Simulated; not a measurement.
**BO (GaSe-type monolayer): the G0W0 gap against the k mesh**

Aim: the G0W0 gap of BO (GaSe-type monolayer) on a series of meshes, at fixed bands and cutoff.

Main program and level: unnamed code; G0W0 on PBE, plane waves, PAW; PAW set soft_1.

### Step 1. The starting structure

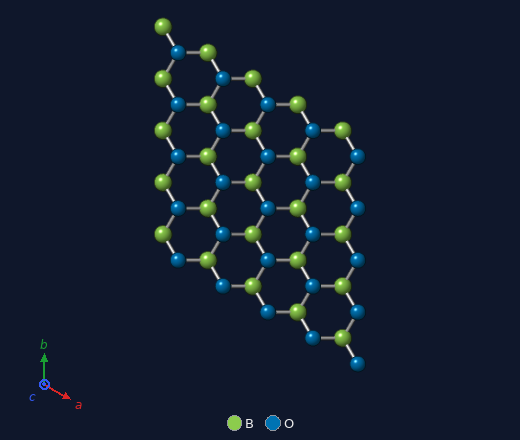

Start, viewed from above; boron green, oxygen blue. 5×5×1 cells are drawn.

The cell holds 4 atoms: 2 B and 2 O. Its edges and angles: a = 2.442 Å, b = 2.442 Å, c = 29.000 Å, α = 90.0°, β = 90.0°, γ = 120.0°. Vacuum lies along c.

The structure was relaxed with PBE. The runs that relaxed it are not among those shown. The Coulomb interaction is cut off across the vacuum.

### Step 2. The 3×3×1 mesh

G0W0 replaces the xc potential by the self-energy, built once from these orbitals. Only a window of levels is corrected, while the sums run over the empty bands that the input names. This step takes PAW set soft_1 files.

Input file input.yaml:

```yaml
crystal:
  lattice:
    - [2.442226206, 0.0, 0.0]
    - [-1.221113103, 2.1150299362, 0.0]
    - [0.0, 0.0, 29.0]
  atoms:
    - { symbol: B, position: [0.3333333333, 0.6666666667, 0.5305535553] }
    - { symbol: B, position: [0.3333333333, 0.6666666667, 0.4694464447] }
    - { symbol: O, position: [0.6666666667, 0.3333333333, 0.5503965249] }
    - { symbol: O, position: [0.6666666667, 0.3333333333, 0.4496034751] }
  periodic: [true, true, false]
kpoints:
  mp_grid: { grid: [3, 3, 1] }
hamiltonian:
  xc: pbe
  pseudopotentials: { kind: paw, paw: { folder: soft_1 } }
scf:
  occupations: { method: fixed }
gw:
  n_empty_bands: 134
  ecut_chi: 54.0
  qp_bands: [v2, c2]
  qp_kpoints: band_edges
  screening: { model: contour_deformation }
```

Started as:

```sh
$ dft run input.yaml --threads 4 --pin off --max-ram 17510MiB --backend cpu --events-out ev --progress --plain --runs-dir out
```

Numbers of over 12 decimals in the logs are rounded to 6 here.

Log:

```text
Engine: dft, aarch64-unknown-linux-gnu
Pseudopotentials: kind: paw
Pseudopotential: B, paw, valence charge 3, recommended cutoff 420 eV (normal), soft_1/B.paw
Pseudopotential: O, paw, valence charge 6, recommended cutoff 420 eV (normal), soft_1/O.paw
Functional definition: PBE
  parameter kappa = 0.804
  parameter beta = 0.066725
  exchange = pbe_x(kappa = kappa, mu = beta*pi^2/3)
  correlation = pbe_c(beta = beta)
Crystal: 4 atoms, lattice volume = 149.796 Å³
Basis set: ecut = 420 eV, 2839 PW (Γ)
Bands: 13, of which v1, the nominal top of the filled ones, is band 9 counted from 1 (8 counted from 0)
Symmetry: 12 space group operations
Space group: P-6m2 (ITA 187), of the structure as read, at distance tolerance 5.3e-5 Å
k-points: 3 of 9 (time reversal used)
Non-local potential: B, projectors of the file, l = 0: 2, l = 1: 2, l = 2: 1
Non-local potential: O, projectors of the file, l = 0: 2, l = 1: 2, l = 2: 1
PAW form: soft (Blöchl's): semilocal exchange-correlation on the pseudo side does not see the compensation charge
PAW one-centre angular grid: B, 110 points (default); XC on 64 Gauss nodes
PAW one-centre angular grid: O, 110 points (default); XC on 64 Gauss nodes
Initial density: superposition of atomic densities (neutral atoms: chi_scale 0, normalization atom)
Initial wavefunctions: pseudopotential atomic-orbital guess
Functional: x = pbe(κ = 0.804, μ = 0.219515), c = pbe(β = 0.066725)
SCF iter   1: F=—  HF=-1449.683338 eV  |F-HF|=—  |Δ(HF+E_count)|=         —  Δρ=6.48e-2  dr2=4.47e0  ethr=3.10e-3  ⟨swp⟩=6.3  Hψ=290  notcnv=0  defer=3
preconditioner: auto → none  [insulator: Δε(μ)=5.816 eV  Ē_g=18.744 eV  n_scr=16 (ndim 8)  ℏωp=12.9 eV  f_vac=0.774  ε∞_Penn≈1.5]
SCF iter   2: F=—  HF=-1448.526420 eV  |F-HF|=—  |Δ(HF+E_count)|=    1.16e0  Δρ=2.92e-2  dr2=7.68e-1  ethr=3.10e-3  ⟨swp⟩=3.7  Hψ=129  notcnv=0  defer=6
SCF iter   3: F=—  HF=-1448.384788 eV  |F-HF|=—  |Δ(HF+E_count)|=   1.42e-1  Δρ=1.18e-2  dr2=1.74e-1  ethr=3.10e-3  ⟨swp⟩=2.7  Hψ=90  notcnv=0  defer=6
SCF iter   4: F=—  HF=-1448.362697 eV  |F-HF|=—  |Δ(HF+E_count)|=   2.21e-2  Δρ=4.56e-3  dr2=2.10e-2  ethr=9.69e-4  ⟨swp⟩=3.7  Hψ=104  notcnv=0  defer=6
SCF iter   5: F=—  HF=-1448.360786 eV  |F-HF|=—  |Δ(HF+E_count)|=   1.91e-3  Δρ=1.02e-3  dr2=8.34e-4  ethr=1.16e-4  ⟨swp⟩=3.3  Hψ=88  notcnv=0  defer=6
SCF iter   6: F=—  HF=-1448.360991 eV  |F-HF|=—  |Δ(HF+E_count)|=   2.05e-4  Δρ=1.34e-4  dr2=2.22e-5  ethr=4.63e-6  ⟨swp⟩=3.3  Hψ=86  notcnv=0  defer=6
SCF iter   7: F=—  HF=-1448.360998 eV  |F-HF|=—  |Δ(HF+E_count)|=   6.98e-6  Δρ=2.38e-5  dr2=2.69e-7  ethr=1.23e-7  ⟨swp⟩=3.3  Hψ=85  notcnv=0  defer=6
SCF iter   8: F=-1448.360998 eV  HF=-1448.360998 eV  |F-HF|=1.34e-9  |Δ(HF+E_count)|=   3.40e-7  Δρ=3.10e-6  dr2=8.03e-9  ethr=5.56e-10  ⟨swp⟩=12.3  Hψ=262  notcnv=0
SCF 1 converged in 8 iterations: F = -1448.360998 eV  dr2 = 8.03e-9
[...]
NSCF: frozen V_eff on 3 k-points
G₀W₀ screening: q 1/3
[... further progress lines ...]
NSCF: frozen V_eff on 1 k-points
SCF converged after 8 iterations
Free energy (F): -1448.360998 eV
Harris-Foulkes:  -1448.360998 eV  (|F-HF|=1.34e-9)
Internal energy: -1448.360998 eV  (E = F + TS)
E sigma→0 (E₀):  -1448.360998 eV
Fermi energy:    -6.875048 eV
--- Per-component energies (eV) ---
  E_band       = -282.315199
  E_kinetic    = 440.722103
  E_local      = -32946.121120  (includes V_loc(G=0)·N_el)
  E_nonlocal   = 121.219726
  E_hartree    = 16227.427091
  E_xc         = -208.317059
  E_vxc        = -259.400193  (∫ρ·V_xc dr)
  E_paw        = -483.072551  (= ΣΔE_a)
  E_vpaw       = -93.599789  (= ΣTr[D̂ρ^β])
  E_aug_tail   = 0.001603  (compensation charges beyond the density's cutoff)
  E_ewald      = 15399.779208
  E_smearing   = -0.000000  (= −TS)
  E_closure    = -0.000000  (closes the sum)
  Σ components = -1448.360998   (vs F -1448.360998, Δ=0.00e0)
--- Band table (eV) ---
  k-point 0: bands = [... 5 lower, -10.1080, -9.9227, -9.9227, -6.8750, -0.5161 (-0.5184°), -0.3515 (-0.3575°), 0.5221, 0.6015]
  k-point 1: bands = [... 5 lower, -11.9055, -11.5676, -10.5337, -7.0445, -1.1266, 1.8218 (1.8218°), 3.1626, 3.2449]
  k-point 2: bands = [... 5 lower, -15.4129, -11.0343, -9.8054, -8.1609, -1.6100, 2.9818, 5.1413, 5.8766]
  ° read free of the cell's end (the report's vacuum.weakly_bound_levels)
--- G₀W₀: contour deformation, 5 samples at zero and on the imaginary axis and 1 off it, 9 q-points, 134 empty bands' worth ---
  eigenvalues of the whole cell's RPA ε∞ on this k-mesh (on a slab, of 1 + 4πα/V) = 1.1266, 1.7478, 1.7478; static W/v taken at q = 0 is 0.659597
  bands read: the sum over 143 bands ends inside a degenerate multiplet in 1 slot, whose members it reads at an even weight; the widest, k=0: bands 143 to 144 (counted from 1) at 1/2 each
  gw.qp_kpoints: band_edges: 3 of 3 stored k-points solved, in 1 pass; an edge of the gap read off the rows below is read off those points alone
    ik  band        ε_KS         Σx   Σc(E_QP)       V_xc       Z   E_QP_lin       E_QP  E_QP is
     0     8     -9.9227   -27.2458     4.5390   -21.7584  0.8035   -10.8807   -10.8711  root
     0     9     -6.8750   -21.8168     3.2398   -17.7399  0.8157    -7.7189    -7.7121  root
     0    10     -0.5161    -1.5489    -1.3650    -3.2181  0.9291    -0.2115    -0.2120  root
     0    11     -0.3515    -1.2713    -1.0558    -2.6253  0.9380    -0.0529    -0.0533  root
     1     8    -10.5337   -26.4068     5.2332   -19.8240  0.7821   -11.9130   -11.8834  root
     1     9     -7.0445   -22.1236     3.4410   -17.7884  0.8099    -7.9469    -7.9387  root
     1    10     -1.1266    -8.6410    -4.1662   -14.4745  0.8296     0.5687     0.5406  root
     1    11      1.8218    -6.9825    -4.5491   -13.3135  0.8321     3.6451     3.6037  root
     2     8     -9.8054   -27.2000     5.1937   -20.7607  0.7881   -11.0713   -11.0509  root
     2     9     -8.1609   -19.0791     3.1190   -14.9085  0.8033    -9.2267    -9.2125  root
     2    10     -1.6100    -8.9365    -3.7688   -14.2907  0.8293    -0.0005    -0.0247  root
     2    11      2.9818    -9.5493    -4.8392   -16.4550  0.7883     5.0213     5.0482  root
```

The job ended after 3.4 s (4 threads of Arm Neoverse V2, shared host; peak memory 0.58 GiB).

This step gave:

```yaml
bands_summed: 143
plane_waves_in_the_screening_matrix: 161
q_points_in_the_mesh: 9
g0w0_gap_on_the_mesh: 7.500 eV
k_of_the_valence_top: 0, 0, 0
k_of_the_conduction_bottom: 0, 0, 0
starting_gap_on_the_mesh: 5.265 eV
z_at_the_valence_top: 0.8157
z_at_the_conduction_bottom: 0.9291
least_direct_g0w0_gap_on_the_computed_points: 7.500 eV
```

The gap on the mesh goes from 5.27 eV to 7.50 eV, a correction of +2.24 eV, though a band edge has moved to another state.

### Step 3. The 6×6×1 mesh

A second mesh at equal bands and cutoff isolates the sampling error.

Changes to input.yaml since step 2:

```diff
@@ -12,3 +12,3 @@
 kpoints:
-  mp_grid: { grid: [3, 3, 1] }
+  mp_grid: { grid: [6, 6, 1] }
 hamiltonian:
```

Log:

```text
[...]
Crystal: 4 atoms, lattice volume = 149.796 Å³
Basis set: ecut = 420 eV, 2839 PW (Γ)
Bands: 13, of which v1, the nominal top of the filled ones, is band 9 counted from 1 (8 counted from 0)
Symmetry: 12 space group operations
[...]
k-points: 7 of 36 (time reversal used)
[...]
SCF iter   1: F=—  HF=-1449.936273 eV  |F-HF|=—  |Δ(HF+E_count)|=         —  Δρ=6.28e-2  dr2=4.20e0  ethr=3.10e-3  ⟨swp⟩=6.4  Hψ=666  notcnv=0  defer=10
[...]
SCF iter   8: F=-1448.703388 eV  HF=-1448.703388 eV  |F-HF|=2.90e-8  |Δ(HF+E_count)|=   1.07e-6  Δρ=7.50e-6  dr2=5.22e-8  ethr=5.56e-10  ⟨swp⟩=11.3  Hψ=734  notcnv=0
SCF 1 converged in 8 iterations: F = -1448.703388 eV  dr2 = 5.22e-8
[...]
NSCF: frozen V_eff on 7 k-points
G₀W₀ screening: q 1/7
[... further progress lines ...]
SCF converged after 8 iterations
Free energy (F): -1448.703388 eV
[...]
0     8    -10.0054   -26.9517     4.1310   -21.7596  0.8173   -11.0765   -11.0666  root
     0     9     -6.9360   -22.1710     3.2049   -17.7715  0.8208    -8.1445    -8.1306  root
     0    10     -0.5213    -1.5052    -1.2879    -3.2848  0.9361    -0.0286    -0.0296  root
     0    11     -0.3554    -1.2769    -0.9789    -2.6611  0.9445     0.0506     0.0500  root
     1     8    -10.6155   -26.5919     4.2031   -21.2581  0.8140   -11.7582   -11.7461  root
     1     9     -6.6756   -22.6849     3.2594   -18.3081  0.8210    -7.8046    -7.7931  root
     1    10      0.2668    -3.4784    -2.1482    -6.6662  0.9029     1.3128     1.3064  root
     1    11      0.3699    -1.4101    -1.3570    -3.3069  0.9337     0.9109     0.9097  root
[...]
6     8     -9.8844   -27.2684     5.0210   -20.7787  0.7951   -11.3802   -11.3531  root
     6     9     -8.1963   -18.9361     2.8264   -14.9007  0.8119    -9.4227    -9.4053  root
     6    10     -1.6527    -9.1280    -3.4202   -14.3199  0.8415     0.1437     0.1189  root
     6    11      2.9358    -9.4919    -4.7036   -16.4560  0.7990     5.1728     5.1962  root
[key lines of the parts left out:]
Fermi energy:    -6.675551 eV
```

The job ended after 11 s (4 threads; peak memory 0.73 GiB; 39 s of CPU time).

This step gave:

* bands summed: 143
* plane waves in the screening matrix: 161
* q-points in the mesh: 36
* G0W0 gap on the mesh: 7.705 eV
* k of the valence top: 0, 0.1667, 0
* k of the conduction bottom: 0, -0.5, 0
* starting gap on the mesh: 4.816 eV
* Z at the valence top: 0.8210
* Z at the conduction bottom: 0.8409
* least direct G0W0 gap on the computed points: 8.101 eV

Against the run with 3×3×1 mesh, 134 empty bands, screening to 54 eV, PAW set soft_1 files, the gap moves by +0.20 eV, while the start moved by −0.45 eV. A band edge is found at another k point on this mesh.

### Step 4. The 9×9×1 mesh

Changes to input.yaml since step 3:

```diff
@@ -12,3 +12,3 @@
 kpoints:
-  mp_grid: { grid: [6, 6, 1] }
+  mp_grid: { grid: [9, 9, 1] }
 hamiltonian:
```

Log:

```text
[...]
Crystal: 4 atoms, lattice volume = 149.796 Å³
Basis set: ecut = 420 eV, 2839 PW (Γ)
Bands: 13, of which v1, the nominal top of the filled ones, is band 9 counted from 1 (8 counted from 0)
Symmetry: 12 space group operations
[...]
k-points: 12 of 81 (time reversal used)
[...]
1    11     -0.0182    -1.5504    -1.1624    -3.2286  0.9380     0.4986     0.4975  root
[...]
11     8     -9.8849   -27.2753     5.0148   -20.7789  0.7955   -11.3940   -11.3664  root
    11     9     -8.1959   -18.9210     2.8068   -14.9006  0.8124    -9.4269    -9.4095  root
    11    10     -1.6525    -9.1492    -3.3992   -14.3201  0.8423     0.1433     0.1192  root
    11    11      2.9361    -9.4867    -4.7116   -16.4559  0.7819     5.1298     5.1938  root
[key lines of the parts left out:]
SCF converged after 8 iterations
Free energy (F): -1448.705429 eV
Fermi energy:    -6.648476 eV
```

Elapsed: 34 s, on 4 threads; peak memory 0.74 GiB; 2.1 min of CPU time.

Numbers from this step:

| Quantity | Value |
| --- | --- |
| bands summed | 143 |
| plane waves in the screening matrix | 161 |
| G0W0 gap on the mesh | 7.758 eV |
| k of the valence top | 0.1111, 0.1111, 0 |
| k of the conduction bottom | 0, 0, 0 |
| starting gap on the mesh | 4.860 eV |
| least direct G0W0 gap on the computed points | 8.142 eV |

Against the run with 6×6×1 mesh, 134 empty bands, screening to 54 eV, PAW set soft_1 files, the gap moves by +0.05 eV, while the start moved by +0.04 eV. A band edge is found at another k point on this mesh.

### Step 5. The 12×12×1 mesh

Changes to input.yaml since step 4:

```diff
@@ -12,3 +12,3 @@
 kpoints:
-  mp_grid: { grid: [9, 9, 1] }
+  mp_grid: { grid: [12, 12, 1] }
 hamiltonian:
```

Log:

```text
[...]
Crystal: 4 atoms, lattice volume = 149.796 Å³
Basis set: ecut = 420 eV, 2839 PW (Γ)
Bands: 13, of which v1, the nominal top of the filled ones, is band 9 counted from 1 (8 counted from 0)
Symmetry: 12 space group operations
[...]
k-points: 19 of 144 (time reversal used)
[...]
1    11     -0.1609    -1.3833    -1.0567    -2.8991  0.9419     0.2989     0.2981  root
[...]
18     8     -9.8849   -27.2769     5.0176   -20.7789  0.7954   -11.3928   -11.3652  root
    18     9     -8.1959   -18.9178     2.8037   -14.9006  0.8123    -9.4268    -9.4094  root
    18    10     -1.6525    -9.1541    -3.3931   -14.3201  0.8425     0.1443     0.1203  root
    18    11      2.9361    -9.4853    -4.7139   -16.4559  0.7839     5.1371     5.1928  root
[key lines of the parts left out:]
SCF converged after 8 iterations
Free energy (F): -1448.705511 eV
Fermi energy:    -6.651105 eV
```

It took 92 s on 4 threads; peak memory 0.8 GiB.

Numbers from this step:

- bands summed: 143
- plane waves in the screening matrix: 161
- G0W0 gap on the mesh: 7.685 eV
- k of the valence top: 0.08333, 0.1667, 0
- k of the conduction bottom: 0, -0.5, 0
- starting gap on the mesh: 4.792 eV
- least direct G0W0 gap on the computed points: 8.148 eV

Against the run with 9×9×1 mesh, 134 empty bands, screening to 54 eV, PAW set soft_1 files, the gap moves by −0.07 eV, while the start moved by −0.07 eV. A band edge is found at another k point on this mesh.

### Step 6. The meshes together

Times are wall times on 4 threads of Arm Neoverse V2, shared host, good to a factor of about two.

```csv
mesh,points,irreducible,start (eV),G0W0 (eV),shift (eV),mean of 1 + 4πα/V (set by the cell height),time
3×3×1,9,3,5.265,7.500,+2.235,1.54,3.4 s
6×6×1,36,7,4.816,7.705,+2.889,1.43,11 s
9×9×1,81,12,4.860,7.758,+2.899,1.42,34 s
12×12×1,144,19,4.792,7.685,+2.893,1.42,92 s
```

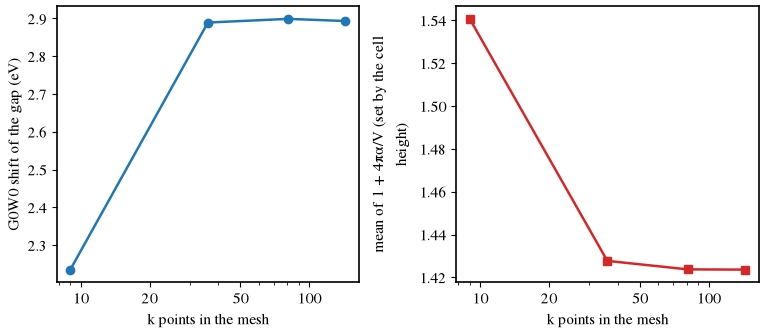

Shift and screening against the mesh.

### Step 7. Results

```
3×3×1    : 7.500 eV (shift +2.235)
6×6×1    : 7.705 eV (shift +2.889)
9×9×1    : 7.758 eV (shift +2.899)
12×12×1  : 7.685 eV (shift +2.893)
settings : PBE start, 134 empty bands, 54 eV
```

What this shows: The shift is +2.24 eV on 3×3×1 and +2.89 eV on 12×12×1. On 12×12×1 the edges lie at (0.083, 0.167, 0.000) and (0.000, 0.500, 0.000), on 9×9×1 at (0.111, 0.111, 0.000) and Γ, so these two shifts belong to different pairs of states. The mean of 1 + 4πα/V (set by the cell height) ranges from 1.42 to 1.54 and ends at 1.42. The starting gap changes too, by 0.47 eV, since the meshes hold different points and converge the density differently. From 9 to 144 points the time grows 27-fold. Bands and cutoff are modest here, so the values stand off the basis limit. The mesh in the plane is coarse for a sheet; gap and any exciton binding can still move on denser ones.

[Paths, hosts, dates, memory and timing lines, banners, echoed tables and standing remarks are left out of the program output.]

[Logs are printed without paths, hosts, clocks, repeated set-up lines and the standing remarks that a program may print on its own settings, such as how far it seeks lower states.]

[Runs of the session that timed out or met a known fault of the program may be left out.]

[Cells called generated may have been cut or substituted from an entry of the Crystallography Open Database or the Materials Project.]

[Hosts, paths, dates, database ids (printed as entryN), source tags and the programs' standing remarks are cut or masked in the printed files.]
